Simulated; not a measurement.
**Abstraction of Br: CBr2Cl2 + C2H3O → CBrCl2 + C2H3BrO**

Species: CBr2Cl2 (dibromodichloromethane) `ClC(Cl)(Br)Br`, singlet; C2H3O (acetyl radical) `C[C]=O`, doublet; CBrCl2 `Cl[C](Cl)Br`, doublet; C2H3BrO (acetyl bromide) `CC(=O)Br`, singlet. A radical takes Br: the energy is the difference in strength between two C–Br bonds in different surroundings.

Shapes, held fixed at every level: PBE0-D4/def2-TZVP. Programs: an electronic-structure code. The zero-point and thermal change to 298 K, harmonic and unscaled (PBE0-D4/def2-TZVP), is +3.5 kJ/mol.

| level | kind | ΔH(298 K) (kJ/mol) | less CCSD(T)/def2-TZVPP | core time (sum over the molecules) |
| --- | --- | --- | --- | --- |
| r2SCAN-D4/def2-TZVPP | meta-GGA | -93.6 | -26.9 | 53 s |
| r2SCAN0-D4/def2-TZVPP | global hybrid | -90.7 | -24.0 | 71 s |
| wB97X-V/def2-TZVPP | range-separated hybrid | -71.2 | -4.5 | 87 s |
| B2PLYP/def2-TZVPP | double hybrid | -75.9 | -9.2 | 59 s |
| MP2/def2-SVP | perturbation theory | -60.2 | +6.5 | – |
| CCSD(T)/def2-SVP | coupled cluster or CI | -68.5 | -1.8 | 58 s |
| CCSD/def2-SVP | coupled cluster or CI | -69.8 | -3.1 | – |
| CCSD(T)/def2-TZVPP | coupled cluster or CI | -66.7 | 0.0 | 14 min |

The highest level, CCSD(T)/def2-TZVPP, gives ΔH(298 K) = -66.7 kJ/mol; the levels span -93.6 to -60.2. The column of differences is taken from that level and isn't an error. No measured value is set beside it here. Open shells run unrestricted unless RO is named. Relativity is left out for Br unless named. Correlated rows may include outer-core shells of Br, which these sets cover unevenly. Core time is wall time times threads, on shared x86 and Arm servers, and rough.

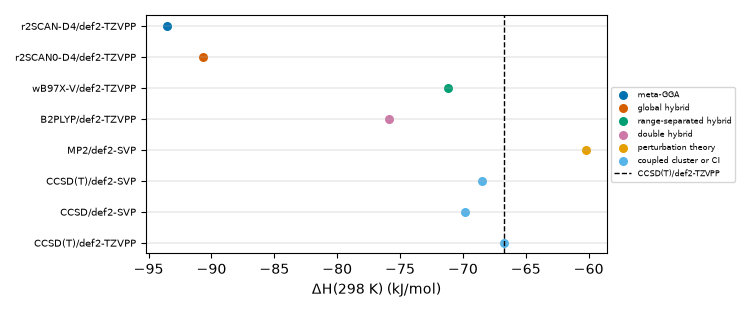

The values of the table, level by level.

Cost: 28 timed runs behind this (inputs of 4 to 7 atoms) needed 2.3 s to 2.1 min of wall time each (median 5.5 s), on 2 to 4 threads of Arm Neoverse V1 or Intel Xeon Platinum 8375C (where recorded). Of these: r2SCAN-D4/def2-TZVPP single point (4 runs), 2.3 to 5.5 s each; PBE0-D4/def2-TZVP vibrational analysis (4 runs), 39 to 66 s each. The times give a sense of scale, and aren't a controlled comparison. Some hosts were shared with other jobs. The program was a development build.
